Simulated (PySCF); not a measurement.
# C4H9NSi: what the fields show

Input file:

```
{"job": {"kind": "nmr", "xc": "PBE0", "basis": "pcSseg-1"}, "charge": 0, "multiplicity": 1}
C      2.509967     0.293092     0.285198
C      1.066319    -0.033999     0.302808
N      0.246746     0.311975     1.230358
Si    -1.152730    -0.472272     0.451432
C     -2.529967     0.677185    -0.145517
C      0.323175    -0.807682    -0.746878
H      2.781520     0.848406     1.178913
H      3.096173    -0.623868     0.229435
H      2.740320     0.886653    -0.599426
H     -1.644732    -1.652382     1.157097
H     -2.136823     1.536618    -0.679021
H     -3.098357     1.044189     0.701814
H     -3.216319     0.154119    -0.802585
H      0.679676    -1.828448    -0.863491
H      0.330618    -0.325596    -1.722048
```

Launched as:

```sh
OMP_NUM_THREADS=1 python probes_run.py task.json out
```

Geometry: GFN2-xTB.

Level of theory: PySCF 2.14.0, PBE0/pcSseg-1, SCF density, gas phase, non-relativistic.

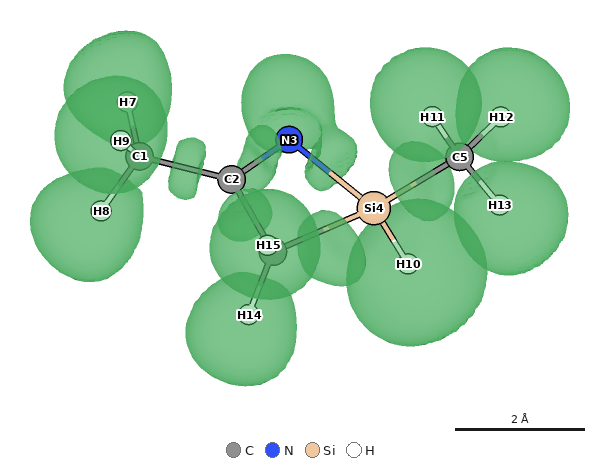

Figure 1. Isosurface of the ELF at 0.8 (green), seen across its widest extent. Only the valence region is drawn (cores and ρ < 0.01 e/Å³ removed).

**Where are the electrons localised?**

At this value the surface marks out two regions between bonded C–C atoms (shared pairs), one region between bonded C–N atoms (shared pairs), two regions between bonded C–Si atoms (shared pairs), nine regions around hydrogen nuclei and one region on N in which the atom's valence shell and bonds are merged. Along the contacts the grid gives the following. C–N (1.29 Å): the ELF peaks at about 0.90 between the atoms; localised, covalent bonding. C–C (1.48 Å): the ELF peaks at about 0.95 between the atoms: localised, covalent bonding.

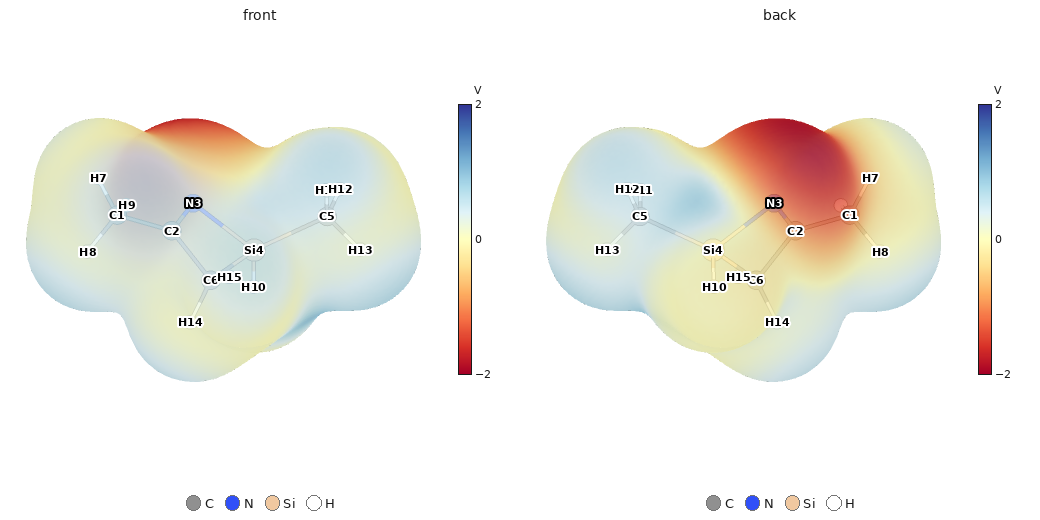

Figure 2. The electrostatic potential painted on the density surface at 0.001 e/bohr³, seen from the front and from behind; the colour scale runs from red (negative) to blue (positive).

**Describe the electrostatic potential map.**

The most negative region (about −2.0 V) lies over N3, the most positive (about +0.9 V) over Si4. N3 is a likely acceptor of a hydrogen bond.

**How polar is the molecule by this calculation?**

Its dipole moment is 2.15 D.

Cost: the PBE0/pcSseg-1 NMR shielding run behind this (15 atoms in its input) took 26 s (wall time) on one thread of Arm Neoverse V1, with a peak memory of 0.71 GiB. The host was shared with other jobs, which can slow a run.
